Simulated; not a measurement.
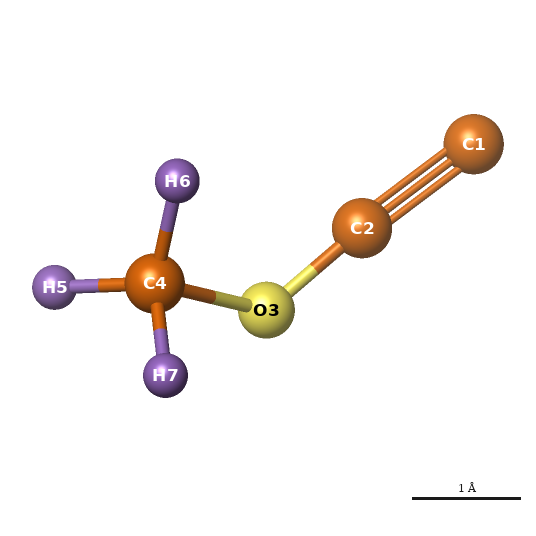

Charge +1, singlet. The computed structure is the end point of a PBE0-D4/def2-TZVP optimisation. No frequency run is at hand to confirm it as a minimum.

What are the angles C1–C2–O3, C2–O3–C4, O3–C4–H6, O3–C4–H5, H5–C4–H7, H5–C4–H6?

| angle | degrees |
| --- | --- |
| C1–C2–O3 | 174.8 |
| C2–O3–C4 | 123.6 |
| O3–C4–H6 | 108.3 |
| O3–C4–H5 | 103.4 |
| H5–C4–H7 | 111.3 |
| H5–C4–H6 | 114.6 |

The PBE0-D4/def2-TZVP relaxation behind this (7 atoms in its input) took 25 s on 2 threads of Arm Neoverse V1. The host was shared, so the time is rough. The program was a development build.
